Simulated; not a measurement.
# Settings and their price: random rock-salt alloy of LiF and LiH (64 atoms)

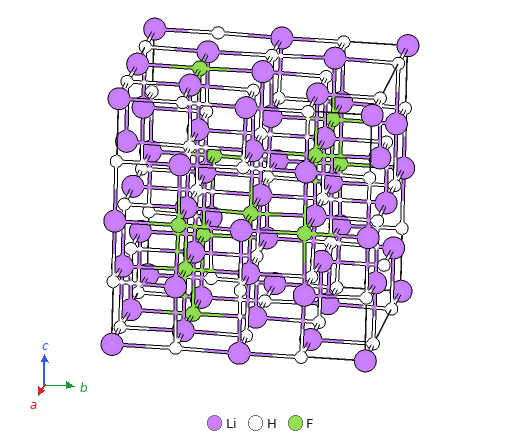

The cell (lithium purple, hydrogen white, fluorine green). Some periodic images of atoms are drawn too.

The cell holds 64 atoms: 32 Li, 24 H and 8 F. Cell: a = 8.138 Å, b = 8.138 Å, c = 8.138 Å, α = 90.0°, β = 90.0°, γ = 90.0°. It derives from LiF (rock-salt) and LiH, repeated 2×2×2. Rock-salt LiF, 2 x 2 x 2 conventional cells, 24 of 32 F sites given to H at random (x = 0.750), lattice by Vegard's rule (a = 4.069 Å); not relaxed, displaced by a Gaussian of 0.02 Å.

Geometry: as in the input.

Reference run: Kohn-Sham DFT, PBE, PAW (set soft_2), plane waves, cutoff 420 eV, Γ point, fixed occupations.

- r.m.s. force component: 0.07627 eV/Å
- pressure: -0.4238 GPa
- gap (highest filled to lowest empty level): 4.115 eV
- SCF cycles: 8
- time: 2.8 s on 4 threads of Arm Neoverse V2, shared host

**Question.** The same geometry is run again with each of these changes. How far do the results move, and how long does each run take?
- k-mesh 2×2×2
- own harder PAW set (1050 eV)
- functional PBE0
- functional r2SCAN (500 eV)
- functional HSE06
- cutoff 250 eV

Each row is set against the plane-wave reference (Kohn-Sham DFT, PBE, PAW (set soft_2), plane waves; r.m.s. force component 0.0763 eV/Å). Energies are set beside the reference only for runs with its functional, potentials and electron count. The program adds a Pulay correction for the finite basis to its stress, so pressure follows the cutoff otherwise than in a code without one. Times are for 4 threads of Arm Neoverse V2, shared host. The reference's time includes grids, which some other runs skip.

```tsv
run	Δ force, r.m.s. (meV/Å)	share of r.m.s. force (%)	Δ energy (meV/atom)	Δ pressure (GPa)	Δ gap (eV)	cycles	time	host memory (GiB)
reference	-	-	-	-	-	8	2.8 s	0.57
k-mesh 2×2×2	16.9	22.1	-12.9	-0.506	0.0339	8	17 s	2.1
own harder PAW set (1050 eV)	0.346	0.454	-	-0.0289	-0.0024	12	11 s	1.5
functional PBE0	22.8	29.9	-	-1.06	1.90	13	24 s	1.0
functional r2SCAN (500 eV)	24.8	32.5	-	-0.972	0.661	8	11 s	1.3
functional HSE06	22.0	28.9	-	-1.09	1.14	14	25 s	1.0
cutoff 250 eV	25.7	33.7	360	-0.401	-0.0227	9	1.8 s	0.39
```

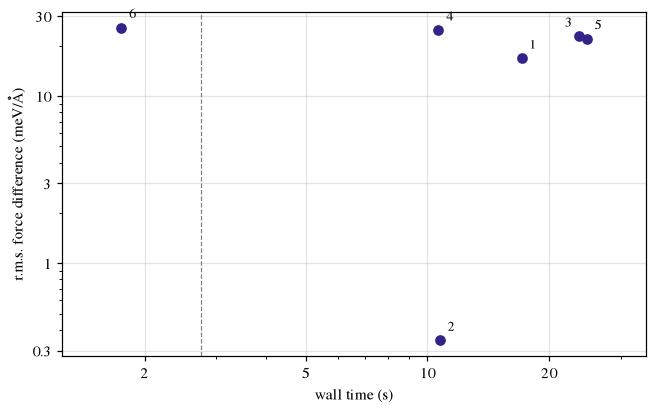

Force difference from the reference against wall time; the dashed line marks the reference's time. Points: 1 k-mesh 2×2×2; 2 own harder PAW set (1050 eV); 3 functional PBE0; 4 functional r2SCAN (500 eV); 5 functional HSE06; 6 cutoff 250 eV.

Among the changes of functional, dispersion, potentials or spin set against this reference, functional r2SCAN (500 eV) moves the forces most, by 25 meV/Å r.m.s. (33 %). Among numerical settings the force difference runs from 17 meV/Å (k-mesh 2×2×2) to 26 meV/Å (cutoff 250 eV). The tighter setting k-mesh 2×2×2 moves forces by 22 %, so the reference isn't converged in that respect. The gap changes by +1.90 eV with PBE0. 

[Logs are printed without paths, hosts, clocks, repeated set-up lines and the standing remarks that a program may print on its own settings, such as how far it seeks lower states.]

[Hosts, paths, dates, database ids (printed as entryN), source tags and the programs' standing remarks are cut or masked in the printed files.]
